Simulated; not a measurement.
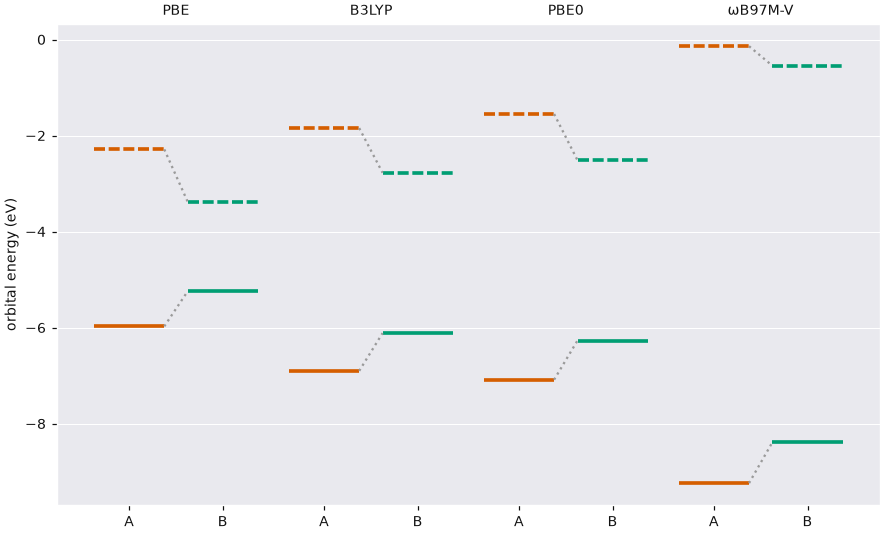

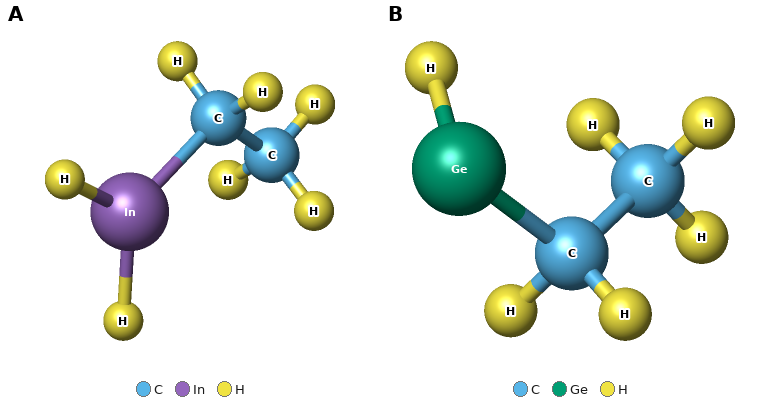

One change: A, C₂H₇In (SMILES C[CH2][InH2]), becomes B, C₂H₆Ge (SMILES C[CH2][GeH]). InH₂ on C is replaced by GeH. HOMO (solid) and LUMO (dashed) computed in def2-TZVPP at PBE0-D4/def2-TZVP geometries, both minima by their frequencies, gas phase.

What does the change do to HOMO and LUMO?

Answer. PBE: the HOMO rises by 0.73 eV, the LUMO falls by 1.09 eV, and the separation goes from 3.69 to 1.86 eV. B3LYP: the HOMO rises by 0.79 eV, the LUMO falls by 0.93 eV, and the separation goes from 5.06 to 3.34 eV. PBE0: the HOMO rises by 0.82 eV, the LUMO falls by 0.96 eV, and the separation goes from 5.53 to 3.75 eV. ωB97M-V: the HOMO rises by 0.85 eV, the LUMO falls by 0.41 eV, and the separation goes from 9.10 to 7.84 eV.

Do the functionals agree on the effect?

Answer. They agree on the direction for both levels; the HOMO shift lies between 0.73 and 0.85 eV and the LUMO shift between −1.09 and −0.41 eV, while the separations themselves differ by up to 6.0 eV between functionals.

Caveats: core potentials past krypton; spin-orbit coupling is left out, and with In it can shift these values.
